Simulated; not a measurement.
# In3GaP4 (In on 75 % of the Ga sites, one arrangement): spectral function in the small cell's zone, part 2 of 3

Aim: the bands of In3GaP4 (In on 75 % of the Ga sites, one arrangement) unfolded onto the small cell's zone, to see what the second element does to them. Spin–orbit coupling is left out of the bands unless a step names it.

DFT, LDA, plane-wave PAW, scalar-relativistic; PAW set soft_1.

So far: Starting point; Relaxation.

The structure was built from a prototype and need not be the compound's stable phase.

## Step 3: Unfolding onto the small cell

The supercell folds the bands of 8 small cells together. Projecting each state on the small cell's wave vectors undoes that and gives the initial-state part of what angle-resolved photoemission maps, without matrix elements.

The input, input.yaml:

```yaml
crystal:
  lattice:
    - [0.0, 5.7645, 5.7645]
    - [5.7645, 0.0, 5.7645]
    - [5.7645, 5.7645, 0.0]
  atoms:
    - { symbol: In, position: [-0.0003842676, -0.000171165, -0.000171165] }
    - { symbol: In, position: [-0.0007431677, 0.0007431677, 0.5007431677] }
    - { symbol: In, position: [-0.0007431677, 0.5007431677, 0.0007431677] }
    - { symbol: In, position: [-0.0003842676, 0.499828835, 0.499828835] }
    - { symbol: In, position: [0.5007265975, -0.000171165, -0.000171165] }
    - { symbol: Ga, position: [0.4999056074, 9.43926e-05, 0.5000943926] }
    - { symbol: Ga, position: [0.4999056074, 0.5000943926, 9.43926e-05] }
    - { symbol: In, position: [0.5007265975, 0.499828835, 0.499828835] }
    - { symbol: P, position: [0.1247719565, 0.1252280435, 0.1252280435] }
    - { symbol: P, position: [0.1410875538, 0.1196860399, 0.6196860399] }
    - { symbol: P, position: [0.1410875538, 0.6196860399, 0.1196860399] }
    - { symbol: P, position: [0.1247719565, 0.6252280435, 0.6252280435] }
    - { symbol: P, position: [0.6150953537, 0.1349046463, 0.1349046463] }
    - { symbol: P, position: [0.6195403663, 0.1196860399, 0.6196860399] }
    - { symbol: P, position: [0.6195403663, 0.6196860399, 0.1196860399] }
    - { symbol: P, position: [0.6150953537, 0.6349046463, 0.6349046463] }
kpoints:
  mp_grid: { grid: [4, 4, 4] }
scf:
  occupations: { method: fermi_dirac, width: 0.02 }
  n_extra_bands: 20
hamiltonian:
  xc: lda
  pseudopotentials: { kind: paw, paw: { folder: soft_1 }, xc_functional: pbe }
output:
  forces: true
  stress: true
  dos:
    projected: true
    de: 0.05
    e_range: [-30, 12]
    method: { smearing: { sigma: 0.1, scheme: gaussian } }
  eigenstates:
    kpoints:
      - [0.0, 0.0, 0.0]
      - [-0.1, -0.1, -0.1]
      - [-0.2, -0.2, -0.2]
      - [-0.3, -0.3, -0.3]
      - [-0.4, -0.4, -0.4]
      - [0.5, 0.5, 0.5]
      # [... 26 more points ...]
      - [0.125, 0.125, 0.25]
      - [0.0625, 0.0625, 0.125]
    e_range: [-7.0, 6.0]
    unfold: { supercell_matrix: [[2, 0, 0], [0, 2, 0], [0, 0, 2]] }
```

Command:

```
$ dft run input.yaml --threads 4 --pin off --max-ram 11264MiB --backend cpu --events-out ev --progress --plain --runs-dir out
```

Numbers of over 12 decimals in the logs are rounded to 6 here.

The program printed:

```text
[...]
Crystal: 16 atoms, lattice volume = 383.102 Å³
Basis set: ecut = 420 eV, 7583 PW (Γ)
Bands: 92, of which v1, the nominal top of the filled ones, is band 72 counted from 1 (71 counted from 0)
Symmetry: 8 space group operations
[...]
k-points: 18 of 64 (time reversal used)
[...]
SCF iter   1: F=—  HF=-45970.617256 eV  |F-HF|=—  |Δ(HF+E_count)|=         —  Δρ=3.49e-2  dr2=6.05e0  ethr=3.10e-3  ⟨swp⟩=8.3  Hψ=7936  notcnv=0  defer=19
[...]
SCF iter   9: F=-45968.734299 eV  HF=-45968.734299 eV  |F-HF|=1.41e-8  |Δ(HF+E_count)|=   4.21e-8  Δρ=3.79e-6  dr2=4.39e-8  ethr=6.94e-11  ⟨swp⟩=15.4  Hψ=9827  notcnv=0
SCF 1 converged in 9 iterations: F = -45968.734299 eV  dr2 = 4.39e-8
[...]
NSCF: frozen V_eff on 34 k-points
SCF converged after 9 iterations
Free energy (F): -45968.734299 eV
[...]
Internal energy: -45968.734299 eV  (E = F + TS)
E sigma→0 (E₀):  -45968.734299 eV
Entropy (-TS):   -0.000000 eV (-0.000 meV/atom)
Fermi energy:    7.055270 eV
[...]
--- Forces (eV/Å), atoms counted from 1 ---
  atom   1  In     0.00535692    -0.00262132    -0.00262132
  atom   2  In    -0.00265963    -0.00000000    -0.00000000
  atom   3  In    -0.00265963    -0.00000000     0.00000000
  atom   4  In     0.00535692    -0.00262132    -0.00262132
  atom   5  In     0.00535692     0.00262132     0.00262132
  atom   6  Ga     0.01379360    -0.00000000     0.00000000
  atom   7  Ga     0.01379360    -0.00000000     0.00000000
  atom   8  In     0.00535692     0.00262132     0.00262132
  atom   9  P     -0.00005935     0.00000000     0.00000000
  atom  10  P     -0.00694135     0.00435930     0.00435930
  atom  11  P     -0.00694135     0.00435930     0.00435930
  atom  12  P     -0.00005935     0.00000000     0.00000000
  atom  13  P     -0.00790536     0.00000000     0.00000000
  atom  14  P     -0.00694135    -0.00435930    -0.00435930
  atom  15  P     -0.00694135    -0.00435930    -0.00435930
  atom  16  P     -0.00790536     0.00000000     0.00000000
  max |Σ_I F_I| component: 8.24e-7 eV/Å
--- Stress (GPa, compression-positive) ---
       -1.566433      -0.000000      -0.000000
       -0.000000      -1.657172       0.030661
       -0.000000       0.030661      -1.657172
  P = ⅓ Tr σ = -1.6269 GPa (-16.269 kbar)
--- Band table (eV; the first three rows and the last of 18) ---
  k-point 0: bands = [... 68 lower, 5.9283, 6.7668, 6.7867, 6.8288, 7.2786, 7.9523, 8.0837, 8.0981, ... 16 higher]
  k-point 1: bands = [... 68 lower, 5.9108, 5.9388, 6.6026, 6.6081, 8.1172, 8.2615, 8.6620, 8.6869, ... 16 higher]
  k-point 2: bands = [... 68 lower, 6.2177, 6.2177, 6.2238, 6.2238, 8.3567, 8.3567, 9.1013, 9.1013, ... 16 higher]
  k-point 17: bands = [... 68 lower, 5.5909, 5.5909, 5.7690, 5.7690, 9.6636, 9.6636, 9.8211, 9.8211, ... 16 higher]
```

Run time: 73 s. Hardware: 4 threads of Arm Neoverse V1, shared host; peak memory 1.6 GiB; 4.8 min of CPU time.

Reading the cycles: dr2 is the Hartree energy of the density residual (eV), the measure of convergence; HF is the Harris–Foulkes estimate of the energy, which meets the free energy F at convergence.

This step gave:

```yaml
pressure: -1.627 GPa
gap_on_the_k_mesh: 0.4498 eV
zero_of_energy: valence-band maximum
share_of_occupied_states_in_no_projected_shell: 0.0024 of the occupied states in the window
```

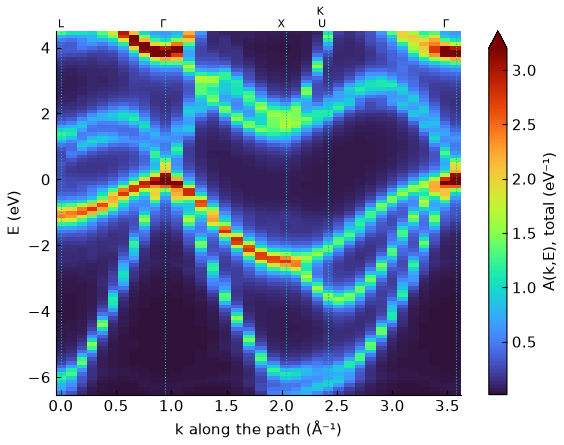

A(k,E), total over k along the path and E. Zero: valence-band maximum.

Peaks of A(k,E) at the labelled points: for each region the eleven nearest the zero at most, each over 6 % of that point's highest, and the highest may be left out; weight and spread sum the levels within three half widths or 0.3 eV, so near peaks share levels. Peaks of the spectral function:

```csv
point,weight on,E (eV),A (1/eV),weight near the peak,rms spread of levels (eV)
L,total,-5.99,1.246,0.993,0.163
L,total,-1.09,2.444,1.917,0.117
L,total,-0.07,0.295,0.177,0.244
L,total,0.45,0.301,0.177,0.244
L,total,1.37,1.215,0.866,0.093
Γ,total,-0.03,4.568,3.55,0.2
Γ,total,1.25,0.617,0.296,0.113
Γ,total,3.85,4.374,2.746,0.017
X,total,-5.91,1.091,0.657,0.024
X,total,-2.49,2.766,1.95,0.076
X,total,1.61,1.7,1.978,0.265
X,total,1.87,1.593,1.945,0.255
U,total,-6.19,0.992,0.898,0.211
U,total,-5.79,0.759,0.983,0.283
U,total,-3.55,1.572,0.957,0
U,total,-2.09,1.478,0.961,0.086
U,total,2.01,1.2,0.976,0.167
U,total,4.33,1.428,0.972,0.105
K,total,-6.19,0.992,0.898,0.211
K,total,-5.79,0.759,0.983,0.283
K,total,-3.55,1.572,0.957,0
K,total,-2.09,1.478,0.961,0.086
K,total,2.01,1.2,0.976,0.167
K,total,4.33,1.428,0.972,0.105
```

Edge weights, by row:

```csv
state (among the solved points),E (eV),k1,k2,k3,weight
valence top,0,0,0,0,0.953
valence top,0,0.5,0.5,0.5,0.019
valence top,0,0.5,0,0,0.019
conduction bottom,0.45,0,0,0,0.763
conduction bottom,0.45,0.5,0.5,0.5,0.099
conduction bottom,0.45,0.5,0,0,0.099
conduction bottom,0.45,0,0.5,0.5,0.039
```

The DOS has structure finer than the step of the table below, so its rows give means over 1 eV, whole bins alone (the curve runs from -16.6 to 4.25 eV). Peaks (eV: height): total -14.7: 82.2, -14.1: 178; P 3p -2.8: 10.6, -1.8: 9.88, -1.5: 10.4, -1.0: 10.5; P 3s -14.3: 2.14, -11.1: 2.19, -9.9: 6.99, -9.3: 8.34; In 5p -2.8: 3.82, -1.8: 2.93, 2.7: 3.41, 3.2: 3.13; In 5s -9.9: 1.40, -5.6: 4.78, -5.2: 3.12, 3.2: 3.08.

The DOS by E, zero at the valence-band maximum; means over each step; 7 of 9 lines; values in states/eV/cell:

```csv
E (eV),total,P 3p,P 3s,In 5p,In 5s,Ga 4p,Ga 4s
-16,0,0,0,0,0,0,0
-15,20.6,0.0453,0.132,0.0176,0.00412,0.00973,0.00113
-14,59.4,0.388,0.510,0.0940,0.0203,0.0246,0.00858
-13,0,0,0,0,0,0,0
-12,0.430,0.00718,0.217,0.0304,0.110,0.00816,0.0503
-11,3.50,0.129,1.68,0.538,0.551,0.172,0.308
-10,8.35,0.238,4.60,1.42,0.804,0.590,0.287
-9,3.72,0.0402,2.30,0.776,0.114,0.235,0.0320
-8,0,0,0,0,0,0,0
-7,0.0498,0.0220,0.00148,0.00252,0.00406,6.4e-4,0.0185
-6,7.51,3.38,0.324,0.449,2.05,0.170,1.06
-5,4.84,2.21,0.492,0.315,1.47,0.127,0.160
-4,2.83,1.43,0.312,0.308,0.434,0.204,0.0941
-3,10.4,6.25,0.330,2.22,0.434,0.896,0.104
-2,12.6,8.60,0.200,2.42,0.272,0.909,0.0652
-1,8.50,6.47,0.0566,1.46,0.0766,0.261,0.0175
0,1.28,1.08,0.0102,0.136,0.00515,0.0153,0.00588
1,0.666,0.0886,0.162,0.0956,0.104,0.0800,0.104
2,7.17,1.56,1.17,1.52,1.13,0.669,0.518
3,11.9,3.25,1.28,2.60,2.10,0.817,0.394
```

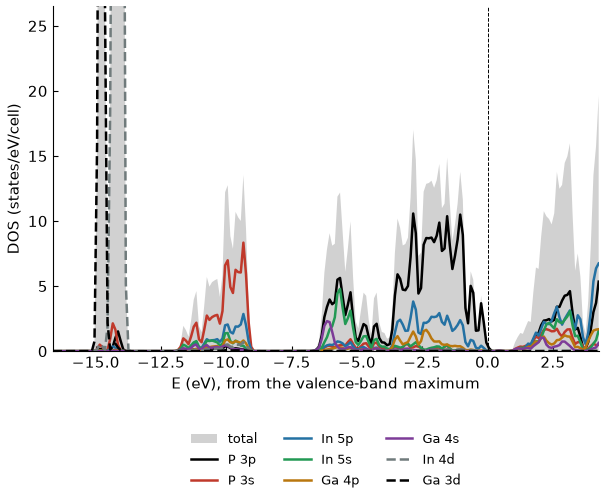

DOS, plotted against E. The peaks of deep states run off the scale.

Simulated valence spectra by photon energy, shown to 13 eV, since a deeper line would dwarf them at some energies; the 100 % can be that line's tail at the edge; this run's widths, added to any smearing of the DOS itself: Gaussian 0.3 eV, Lorentzian 0.05 eV plus 0.05 an eV of depth. Table of intensity by binding energy, zero at the valence-band maximum; values in % of the maximum within 13 eV:

```csv
binding energy (eV),21.2 eV,150 eV,1486.7 eV,2150 eV,5950 eV
0,10.8,11.6,2.53,2.51,3.14
2,99.8,85.3,17.7,19.0,32.8
4,16.2,20.5,7.24,8.39,18.6
6,32.2,44.6,17.4,21.7,59.7
8,2.17,10.1,6.12,6.51,9.52
10,21.9,60.9,37.9,43.9,84.5
12,-,44.1,34.5,35.0,39.8
```

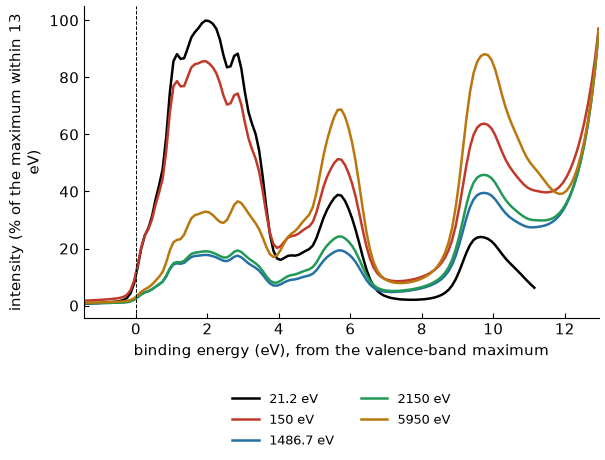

Intensity against binding energy.

Maxima picked by a test of local sharpness, so broad peaks and shoulders can be missing; peaks within 0.45 eV of a curve's cut are left out. Valence peaks, by row:

```csv
photon energy (eV),binding energy (eV),height (% of the maximum within 13 eV),main shell,its share (%)
21.2,9.624,24.08,In 5p,46.11
21.2,5.674,38.96,P 3p,81.68
21.2,2.824,88.87,P 3p,68.77
21.2,1.974,100,P 3p,73.16
21.2,1.124,88.36,P 3p,79.14
150,14.77,1431,Ga 3d,93.97
150,9.724,63.81,P 3s,63.78
150,5.674,51.52,P 3p,63.99
150,2.824,74.75,P 3p,84.69
150,1.924,85.78,P 3p,88.64
150,1.124,78.98,P 3p,91.72
1487,14.17,832.1,In 4d,94.24
1487,9.724,39.52,P 3s,50.5
1487,5.724,19.41,In 5s,41.17
1487,2.824,17.52,P 3p,37.75
1487,1.924,17.78,P 3p,44.68
2150,14.17,832.9,In 4d,95.48
2150,9.724,45.86,P 3s,53.22
2150,5.724,24.31,In 5s,48.3
2150,2.824,19.35,P 3p,29.8
2150,1.974,19.06,P 3p,36.21
5950,14.12,826.3,In 4d,97.26
5950,9.774,88.2,P 3s,58.19
5950,5.724,69.01,In 5s,66.42
5950,2.874,36.61,In 5p,34.35
5950,1.974,32.98,In 5p,39.91
```

Shapes are the site's partial DOS without matrix elements, which overweights lines from ligand s bands. Table of intensity by emission energy less the core level's binding energy, zero at the valence-band maximum; read off at these points; 7 of 10 lines; values in % of the unpolarised maximum:

```csv
emission energy less the core level's binding energy (eV),Ga K-beta valence,"Ga K-beta valence, E along x","Ga K-beta valence, E along y","Ga K-beta valence, E along z",Ga L3-N1,P K-beta,"P K-beta, E along x"
-16.0,3.45,3.32,3.52,3.52,1.53,0.702,0.703
-15.0,5.04,4.82,5.14,5.14,2.45,1.78,1.78
-14.0,6.86,6.53,7.03,7.03,3.80,2.82,2.83
-13.0,9.66,9.13,9.93,9.93,6.60,1.40,1.40
-12.0,16.9,15.9,17.5,17.5,17.9,1.33,1.33
-11.0,31.7,30.1,32.6,32.6,37.1,2.32,2.31
-10.0,45.4,43.9,46.2,46.2,37.0,3.20,3.19
-9.8,45.8,44.3,46.6,46.6,33.9,3.18,3.17
-9.0,37.2,36.0,37.8,37.8,19.4,2.66,2.65
-8.0,22.9,22.4,23.2,23.2,15.9,3.39,3.37
-7.0,21.0,21.1,21.0,21.0,44.3,9.44,9.24
-6.0,28.9,28.5,29.1,29.1,99.3,32.8,33.1
-5.0,38.9,37.3,39.7,39.7,48.0,32.5,32.5
-4.0,60.7,59.4,61.3,61.3,25.6,34.0,34.0
-3.0,94.1,92.8,94.8,94.8,19.7,74.7,74.4
-2.5,99.9,98.3,101,101,16.2,90.8,90.7
-2.0,92.3,91.3,92.8,92.8,13.4,99.4,99.8
-1.0,55.8,57.0,55.2,55.2,6.76,79.1,79.1
0.0,26.3,26.9,26.0,26.0,2.74,25.6,25.3
1.0,13.1,13.3,13.0,13.0,1.62,5.71,5.68
```

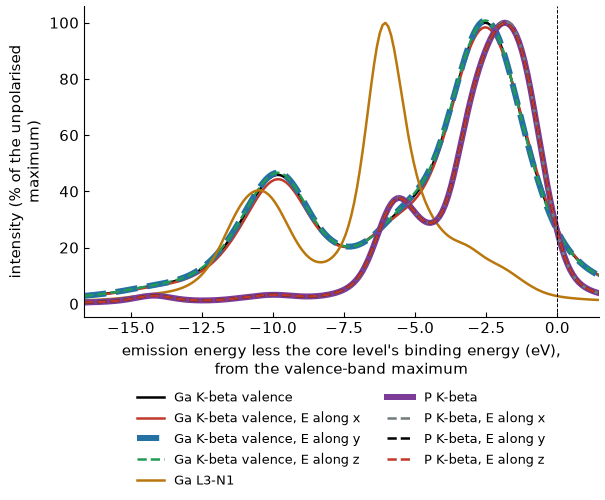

Intensity, plotted against emission energy less the core level's binding energy.

(Continued in part 3 of 3.)

[Logs are printed without paths, hosts, clocks, repeated set-up lines and the standing remarks that a program may print on its own settings, such as how far it seeks lower states.]

[Hosts, paths, dates, database ids (printed as entryN), source tags and the programs' standing remarks are cut or masked in the printed files.]

[Maps of the electrostatic potential energy from the program leave out the sawtooth potential of an applied field or a dipole correction, so their vacuum need not be flat; work functions include it.]
